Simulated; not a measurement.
**CH7AlFNSi: molecular dynamics (part 1 of 3)**

System: CH7AlFNSi.
Method: RKS PBE0-D4/def2-SVP.

It belongs to a series of runs on one base structure; here: dynamics from the highest image of the converged band.

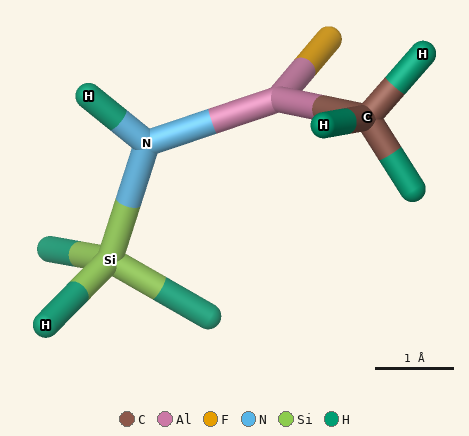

The structure as given in the input (stick view, seen at a tilt). Sticks mark near contacts.

Input
```yaml
crystal:
  periodic: [false, false, false]
  atoms:
    - { symbol: C, position_ang: [-1.173449, -1.857083, 0.774013] }
    - { symbol: Al, position_ang: [0.057408, -0.382269, 1.016245] }
    - { symbol: F, position_ang: [1.274095, -0.589629, 2.141926] }
    - { symbol: "N", position_ang: [0.017491, 1.167278, 0.108275] }
    - { symbol: Si, position_ang: [0.943288, 1.499045, -1.319003] }
    - { symbol: H, position_ang: [-0.752124, -2.566508, 0.040425] }
    - { symbol: H, position_ang: [-1.333667, -2.419645, 1.706703] }
    - { symbol: H, position_ang: [-2.14871, -1.529824, 0.3824] }
    - { symbol: H, position_ang: [-0.522249, 1.948573, 0.473511] }
    - { symbol: H, position_ang: [2.011991, 2.531997, -1.133053] }
    - { symbol: H, position_ang: [0.101435, 1.942217, -2.476177] }
    - { symbol: H, position_ang: [1.60149, 0.200448, -1.681266] }
basis:
  gaussian: { orbitals: def2-SVP }
hamiltonian:
  xc: pbe0
  dispersion: d4
md:
  timestep: 0.5
  n_steps: 200
  ensemble: nve
  temperature: 100.0
  initial_velocities: maxwell_boltzmann
  seed: 4467
```

Run as:
```bash
dft run input.yaml --threads 2 --pin off --max-ram 3072MiB --backend cpu --events-out ev --progress --plain --runs-dir out
```

Log
```
Engine: dft, x86_64-unknown-linux-gnu
Functional definition: PBE0
  parameter a = 0.25
  parameter kappa = 0.804
  parameter beta = 0.06672455060314922
  exchange = (1 - a)*pbe_x(kappa = kappa, mu = beta*pi^2/3) + a*exact_x
  correlation = pbe_c(beta = beta)
1180 factors; integrals over basis functions are off by at most 3.7e-4 eV
mean field evaluation 1: about -19804.4491 eV, gradient 7.3e1 eV
mean field evaluation 2: about -19794.5283 eV, gradient 9.7e1 eV
mean field evaluation 4: about -19815.1956 eV, gradient 4.4e0 eV
mean field evaluation 8: about -19815.2548 eV, gradient 2.5e-1 eV
mean field evaluation 16: about -19815.2549 eV, gradient 8.6e-6 eV
mean field -19815.25488091 eV, -728.1971856114 hartree, gradient 8.6e-6 eV, S^2 0.000000; 0 other end points of the search recorded, 0 dependent functions left out
the calculation of the forces begins
reference -19815.25491564 eV, -728.1971868876 hartree; 28, 28 occupied and 85, 85 virtual orbitals, 1180 factors
md step     0: t =     0.00 fs  T =   100.0 K  F+E_penalty+E_count = -19815.45481061 eV  E_kin = 0.129260 eV  conserved = -19815.32555061 eV  (26 SCF iters)
these checks for a lower state are left out or cut short: starts, cluster_reference, orbital_swaps, neighbouring_geometries, increment
1180 factors; integrals over basis functions are off by at most 3.7e-4 eV
mean field -19815.25229669 eV, -728.1970906430 hartree, gradient 1.8e-5 eV, S^2 0.000000; 0 other end points of the search recorded, 0 dependent functions left out
the calculation of the forces begins
reference -19815.25233143 eV, -728.1970919196 hartree; 28, 28 occupied and 85, 85 virtual orbitals, 1180 factors
md step     1: t =     0.50 fs  T =    98.0 K  F+E_penalty+E_count = -19815.45220079 eV  E_kin = 0.126686 eV  conserved = -19815.32551492 eV  (23 SCF iters)
[... from here on the SCF iterations and repeated set-up lines of each step are left out, up to the last step ...]
md step     2: t =     1.00 fs  T =    92.6 K  F+E_penalty+E_count = -19815.44513886 eV  E_kin = 0.119730 eV  conserved = -19815.32540848 eV  (23 SCF iters)
md step     3: t =     1.50 fs  T =    85.1 K  F+E_penalty+E_count = -19815.43530981 eV  E_kin = 0.110047 eV  conserved = -19815.32526234 eV  (23 SCF iters)
md step     4: t =     2.00 fs  T =    77.3 K  F+E_penalty+E_count = -19815.42500979 eV  E_kin = 0.099887 eV  conserved = -19815.32512258 eV  (23 SCF iters)
md step     5: t =     2.50 fs  T =    70.7 K  F+E_penalty+E_count = -19815.41643078 eV  E_kin = 0.091397 eV  conserved = -19815.32503369 eV  (23 SCF iters)
md step     6: t =     3.00 fs  T =    66.5 K  F+E_penalty+E_count = -19815.41097585 eV  E_kin = 0.085956 eV  conserved = -19815.32501957 eV  (22 SCF iters)
md step     7: t =     3.50 fs  T =    64.8 K  F+E_penalty+E_count = -19815.40887689 eV  E_kin = 0.083800 eV  conserved = -19815.32507678 eV  (22 SCF iters)
md step     8: t =     4.00 fs  T =    65.0 K  F+E_penalty+E_count = -19815.40924947 eV  E_kin = 0.084073 eV  conserved = -19815.32517649 eV  (23 SCF iters)
md step     9: t =     4.50 fs  T =    66.0 K  F+E_penalty+E_count = -19815.41053623 eV  E_kin = 0.085257 eV  conserved = -19815.32527885 eV  (23 SCF iters)
md step    10: t =     5.00 fs  T =    66.4 K  F+E_penalty+E_count = -19815.41112636 eV  E_kin = 0.085778 eV  conserved = -19815.32534880 eV  (23 SCF iters)
md step    11: t =     5.50 fs  T =    65.4 K  F+E_penalty+E_count = -19815.40990789 eV  E_kin = 0.084541 eV  conserved = -19815.32536646 eV  (23 SCF iters)
md step    12: t =     6.00 fs  T =    62.9 K  F+E_penalty+E_count = -19815.40658327 eV  E_kin = 0.081253 eV  conserved = -19815.32533064 eV  (23 SCF iters)
md step    13: t =     6.50 fs  T =    59.1 K  F+E_penalty+E_count = -19815.40168917 eV  E_kin = 0.076431 eV  conserved = -19815.32525811 eV  (23 SCF iters)
md step    14: t =     7.00 fs  T =    55.1 K  F+E_penalty+E_count = -19815.39634639 eV  E_kin = 0.071171 eV  conserved = -19815.32517499 eV  (23 SCF iters)
md step    15: t =     7.50 fs  T =    51.6 K  F+E_penalty+E_count = -19815.39184405 eV  E_kin = 0.066734 eV  conserved = -19815.32511009 eV  (22 SCF iters)
md step    16: t =     8.00 fs  T =    49.6 K  F+E_penalty+E_count = -19815.38918767 eV  E_kin = 0.064102 eV  conserved = -19815.32508554 eV  (22 SCF iters)
md step    17: t =     8.50 fs  T =    49.2 K  F+E_penalty+E_count = -19815.38875945 eV  E_kin = 0.063652 eV  conserved = -19815.32510790 eV  (22 SCF iters)
md step    18: t =     9.00 fs  T =    50.3 K  F+E_penalty+E_count = -19815.39020969 eV  E_kin = 0.065043 eV  conserved = -19815.32516695 eV  (22 SCF iters)
md step    19: t =     9.50 fs  T =    52.1 K  F+E_penalty+E_count = -19815.39261309 eV  E_kin = 0.067373 eV  conserved = -19815.32523993 eV  (23 SCF iters)
md step    20: t =    10.00 fs  T =    53.8 K  F+E_penalty+E_count = -19815.39483171 eV  E_kin = 0.069533 eV  conserved = -19815.32529852 eV  (23 SCF iters)
md step    21: t =    10.50 fs  T =    54.6 K  F+E_penalty+E_count = -19815.39595943 eV  E_kin = 0.070640 eV  conserved = -19815.32531895 eV  (23 SCF iters)
md step    22: t =    11.00 fs  T =    54.5 K  F+E_penalty+E_count = -19815.39569249 eV  E_kin = 0.070402 eV  conserved = -19815.32529056 eV  (27 SCF iters)
md step    23: t =    11.50 fs  T =    53.6 K  F+E_penalty+E_count = -19815.39449189 eV  E_kin = 0.069271 eV  conserved = -19815.32522088 eV  (23 SCF iters)
md step    24: t =    12.00 fs  T =    52.9 K  F+E_penalty+E_count = -19815.39345823 eV  E_kin = 0.068323 eV  conserved = -19815.32513557 eV  (22 SCF iters)
md step    25: t =    12.50 fs  T =    53.3 K  F+E_penalty+E_count = -19815.39392682 eV  E_kin = 0.068856 eV  conserved = -19815.32507071 eV  (23 SCF iters)
md step    26: t =    13.00 fs  T =    55.6 K  F+E_penalty+E_count = -19815.39690607 eV  E_kin = 0.071847 eV  conserved = -19815.32505875 eV  (23 SCF iters)
md step    27: t =    13.50 fs  T =    59.9 K  F+E_penalty+E_count = -19815.40257724 eV  E_kin = 0.077464 eV  conserved = -19815.32511355 eV  (23 SCF iters)
md step    28: t =    14.00 fs  T =    65.7 K  F+E_penalty+E_count = -19815.41008347 eV  E_kin = 0.084861 eV  conserved = -19815.32522257 eV  (23 SCF iters)
md step    29: t =    14.50 fs  T =    71.5 K  F+E_penalty+E_count = -19815.41772273 eV  E_kin = 0.092372 eV  conserved = -19815.32535113 eV  (23 SCF iters)
md step    30: t =    15.00 fs  T =    75.8 K  F+E_penalty+E_count = -19815.42347824 eV  E_kin = 0.098020 eV  conserved = -19815.32545778 eV  (23 SCF iters)
md step    31: t =    15.50 fs  T =    77.5 K  F+E_penalty+E_count = -19815.42566965 eV  E_kin = 0.100161 eV  conserved = -19815.32550901 eV  (22 SCF iters)
md step    32: t =    16.00 fs  T =    75.8 K  F+E_penalty+E_count = -19815.42348555 eV  E_kin = 0.097997 eV  conserved = -19815.32548885 eV  (23 SCF iters)
md step    33: t =    16.50 fs  T =    71.0 K  F+E_penalty+E_count = -19815.41723430 eV  E_kin = 0.091831 eV  conserved = -19815.32540302 eV  (23 SCF iters)
md step    34: t =    17.00 fs  T =    64.2 K  F+E_penalty+E_count = -19815.40825781 eV  E_kin = 0.082982 eV  conserved = -19815.32527559 eV  (23 SCF iters)
md step    35: t =    17.50 fs  T =    56.8 K  F+E_penalty+E_count = -19815.39855527 eV  E_kin = 0.073414 eV  conserved = -19815.32514158 eV  (23 SCF iters)
md step    36: t =    18.00 fs  T =    50.4 K  F+E_penalty+E_count = -19815.39022936 eV  E_kin = 0.065191 eV  conserved = -19815.32503790 eV  (23 SCF iters)
md step    37: t =    18.50 fs  T =    46.4 K  F+E_penalty+E_count = -19815.38490654 eV  E_kin = 0.059913 eV  conserved = -19815.32499330 eV  (23 SCF iters)
md step    38: t =    19.00 fs  T =    45.1 K  F+E_penalty+E_count = -19815.38329328 eV  E_kin = 0.058276 eV  conserved = -19815.32501774 eV  (22 SCF iters)
md step    39: t =    19.50 fs  T =    46.3 K  F+E_penalty+E_count = -19815.38500744 eV  E_kin = 0.059905 eV  conserved = -19815.32510225 eV  (23 SCF iters)
md step    40: t =    20.00 fs  T =    49.1 K  F+E_penalty+E_count = -19815.38872596 eV  E_kin = 0.063507 eV  conserved = -19815.32521913 eV  (23 SCF iters)
md step    41: t =    20.50 fs  T =    52.1 K  F+E_penalty+E_count = -19815.39261355 eV  E_kin = 0.067281 eV  conserved = -19815.32533303 eV  (23 SCF iters)
md step    42: t =    21.00 fs  T =    53.8 K  F+E_penalty+E_count = -19815.39489178 eV  E_kin = 0.069483 eV  conserved = -19815.32540834 eV  (23 SCF iters)
md step    43: t =    21.50 fs  T =    53.4 K  F+E_penalty+E_count = -19815.39439128 eV  E_kin = 0.068970 eV  conserved = -19815.32542166 eV  (23 SCF iters)
md step    44: t =    22.00 fs  T =    50.7 K  F+E_penalty+E_count = -19815.39091510 eV  E_kin = 0.065546 eV  conserved = -19815.32536905 eV  (23 SCF iters)
md step    45: t =    22.50 fs  T =    46.4 K  F+E_penalty+E_count = -19815.38529452 eV  E_kin = 0.060026 eV  conserved = -19815.32526883 eV  (23 SCF iters)
md step    46: t =    23.00 fs  T =    41.7 K  F+E_penalty+E_count = -19815.37909816 eV  E_kin = 0.053941 eV  conserved = -19815.32515721 eV  (27 SCF iters)
md step    47: t =    23.50 fs  T =    37.9 K  F+E_penalty+E_count = -19815.37407245 eV  E_kin = 0.048998 eV  conserved = -19815.32507409 eV  (23 SCF iters)
md step    48: t =    24.00 fs  T =    36.0 K  F+E_penalty+E_count = -19815.37151874 eV  E_kin = 0.046472 eV  conserved = -19815.32504720 eV  (22 SCF iters)
md step    49: t =    24.50 fs  T =    36.2 K  F+E_penalty+E_count = -19815.37185793 eV  E_kin = 0.046777 eV  conserved = -19815.32508139 eV  (22 SCF iters)
md step    50: t =    25.00 fs  T =    38.2 K  F+E_penalty+E_count = -19815.37455972 eV  E_kin = 0.049403 eV  conserved = -19815.32515664 eV  (23 SCF iters)
md step    51: t =    25.50 fs  T =    41.2 K  F+E_penalty+E_count = -19815.37844869 eV  E_kin = 0.053209 eV  conserved = -19815.32523932 eV  (23 SCF iters)
md step    52: t =    26.00 fs  T =    44.0 K  F+E_penalty+E_count = -19815.38222354 eV  E_kin = 0.056926 eV  conserved = -19815.32529723 eV  (23 SCF iters)
md step    53: t =    26.50 fs  T =    46.1 K  F+E_penalty+E_count = -19815.38496026 eV  E_kin = 0.059649 eV  conserved = -19815.32531140 eV  (23 SCF iters)
md step    54: t =    27.00 fs  T =    47.3 K  F+E_penalty+E_count = -19815.38641517 eV  E_kin = 0.061135 eV  conserved = -19815.32528066 eV  (23 SCF iters)
md step    55: t =    27.50 fs  T =    47.8 K  F+E_penalty+E_count = -19815.38704890 eV  E_kin = 0.061829 eV  conserved = -19815.32522023 eV  (23 SCF iters)
md step    56: t =    28.00 fs  T =    48.5 K  F+E_penalty+E_count = -19815.38779165 eV  E_kin = 0.062636 eV  conserved = -19815.32515575 eV  (22 SCF iters)
md step    57: t =    28.50 fs  T =    49.9 K  F+E_penalty+E_count = -19815.38964122 eV  E_kin = 0.064526 eV  conserved = -19815.32511502 eV  (23 SCF iters)
md step    58: t =    29.00 fs  T =    52.7 K  F+E_penalty+E_count = -19815.39322735 eV  E_kin = 0.068109 eV  conserved = -19815.32511862 eV  (22 SCF iters)
md step    59: t =    29.50 fs  T =    56.7 K  F+E_penalty+E_count = -19815.39848956 eV  E_kin = 0.073318 eV  conserved = -19815.32517175 eV  (23 SCF iters)
md step    60: t =    30.00 fs  T =    61.4 K  F+E_penalty+E_count = -19815.40459081 eV  E_kin = 0.079328 eV  conserved = -19815.32526267 eV  (23 SCF iters)
md step    61: t =    30.50 fs  T =    65.6 K  F+E_penalty+E_count = -19815.41010938 eV  E_kin = 0.084744 eV  conserved = -19815.32536492 eV  (23 SCF iters)
md step    62: t =    31.00 fs  T =    68.1 K  F+E_penalty+E_count = -19815.41346153 eV  E_kin = 0.088017 eV  conserved = -19815.32544437 eV  (23 SCF iters)
md step    63: t =    31.50 fs  T =    68.0 K  F+E_penalty+E_count = -19815.41342794 eV  E_kin = 0.087956 eV  conserved = -19815.32547177 eV  (23 SCF iters)
md step    64: t =    32.00 fs  T =    65.1 K  F+E_penalty+E_count = -19815.40961126 eV  E_kin = 0.084180 eV  conserved = -19815.32543172 eV  (23 SCF iters)
md step    65: t =    32.50 fs  T =    59.8 K  F+E_penalty+E_count = -19815.40267223 eV  E_kin = 0.077343 eV  conserved = -19815.32532946 eV  (23 SCF iters)
md step    66: t =    33.00 fs  T =    53.4 K  F+E_penalty+E_count = -19815.39423908 eV  E_kin = 0.069047 eV  conserved = -19815.32519229 eV  (23 SCF iters)
md step    67: t =    33.50 fs  T =    47.5 K  F+E_penalty+E_count = -19815.38647479 eV  E_kin = 0.061411 eV  conserved = -19815.32506358 eV  (23 SCF iters)
md step    68: t =    34.00 fs  T =    43.6 K  F+E_penalty+E_count = -19815.38140468 eV  E_kin = 0.056418 eV  conserved = -19815.32498637 eV  (23 SCF iters)
md step    69: t =    34.50 fs  T =    42.7 K  F+E_penalty+E_count = -19815.38023663 eV  E_kin = 0.055248 eV  conserved = -19815.32498866 eV  (24 SCF iters)
md step    70: t =    35.00 fs  T =    44.8 K  F+E_penalty+E_count = -19815.38293404 eV  E_kin = 0.057865 eV  conserved = -19815.32506947 eV  (27 SCF iters)
md step    71: t =    35.50 fs  T =    48.8 K  F+E_penalty+E_count = -19815.38823334 eV  E_kin = 0.063034 eV  conserved = -19815.32519911 eV  (23 SCF iters)
md step    72: t =    36.00 fs  T =    53.2 K  F+E_penalty+E_count = -19815.39409955 eV  E_kin = 0.068768 eV  conserved = -19815.32533201 eV  (23 SCF iters)
md step    73: t =    36.50 fs  T =    56.5 K  F+E_penalty+E_count = -19815.39842803 eV  E_kin = 0.073002 eV  conserved = -19815.32542622 eV  (23 SCF iters)
md step    74: t =    37.00 fs  T =    57.4 K  F+E_penalty+E_count = -19815.39971416 eV  E_kin = 0.074259 eV  conserved = -19815.32545469 eV  (23 SCF iters)
md step    75: t =    37.50 fs  T =    55.8 K  F+E_penalty+E_count = -19815.39747951 eV  E_kin = 0.072066 eV  conserved = -19815.32541307 eV  (23 SCF iters)
md step    76: t =    38.00 fs  T =    51.9 K  F+E_penalty+E_count = -19815.39234868 eV  E_kin = 0.067031 eV  conserved = -19815.32531762 eV  (22 SCF iters)
md step    77: t =    38.50 fs  T =    46.9 K  F+E_penalty+E_count = -19815.38580005 eV  E_kin = 0.060600 eV  conserved = -19815.32519967 eV  (23 SCF iters)
md step    78: t =    39.00 fs  T =    42.2 K  F+E_penalty+E_count = -19815.37968562 eV  E_kin = 0.054593 eV  conserved = -19815.32509263 eV  (23 SCF iters)
md step    79: t =    39.50 fs  T =    39.2 K  F+E_penalty+E_count = -19815.37568135 eV  E_kin = 0.050654 eV  conserved = -19815.32502743 eV  (23 SCF iters)
md step    80: t =    40.00 fs  T =    38.5 K  F+E_penalty+E_count = -19815.37481060 eV  E_kin = 0.049790 eV  conserved = -19815.32502017 eV  (23 SCF iters)
md step    81: t =    40.50 fs  T =    40.3 K  F+E_penalty+E_count = -19815.37719136 eV  E_kin = 0.052123 eV  conserved = -19815.32506864 eV  (24 SCF iters)
md step    82: t =    41.00 fs  T =    44.0 K  F+E_penalty+E_count = -19815.38206994 eV  E_kin = 0.056916 eV  conserved = -19815.32515379 eV  (23 SCF iters)
md step    83: t =    41.50 fs  T =    48.6 K  F+E_penalty+E_count = -19815.38811913 eV  E_kin = 0.062873 eV  conserved = -19815.32524651 eV  (23 SCF iters)
md step    84: t =    42.00 fs  T =    53.1 K  F+E_penalty+E_count = -19815.39389539 eV  E_kin = 0.068578 eV  conserved = -19815.32531693 eV  (23 SCF iters)
md step    85: t =    42.50 fs  T =    56.4 K  F+E_penalty+E_count = -19815.39830813 eV  E_kin = 0.072965 eV  conserved = -19815.32534362 eV  (23 SCF iters)
md step    86: t =    43.00 fs  T =    58.5 K  F+E_penalty+E_count = -19815.40095284 eV  E_kin = 0.075632 eV  conserved = -19815.32532098 eV  (23 SCF iters)
md step    87: t =    43.50 fs  T =    59.5 K  F+E_penalty+E_count = -19815.40219498 eV  E_kin = 0.076933 eV  conserved = -19815.32526203 eV  (22 SCF iters)
md step    88: t =    44.00 fs  T =    60.2 K  F+E_penalty+E_count = -19815.40296115 eV  E_kin = 0.077766 eV  conserved = -19815.32519510 eV  (23 SCF iters)
md step    89: t =    44.50 fs  T =    61.2 K  F+E_penalty+E_count = -19815.40429501 eV  E_kin = 0.079142 eV  conserved = -19815.32515268 eV  (23 SCF iters)
md step    90: t =    45.00 fs  T =    63.2 K  F+E_penalty+E_count = -19815.40684949 eV  E_kin = 0.081692 eV  conserved = -19815.32515796 eV  (23 SCF iters)
```

Timing: the PBE0-D4/def2-SVP dynamics run behind this (12 atoms in its input) took 7.6 min on 2 threads of Intel Xeon Platinum 8488C (Sapphire Rapids), with a peak memory of 0.27 GiB. The host was shared, and the program was a development build.
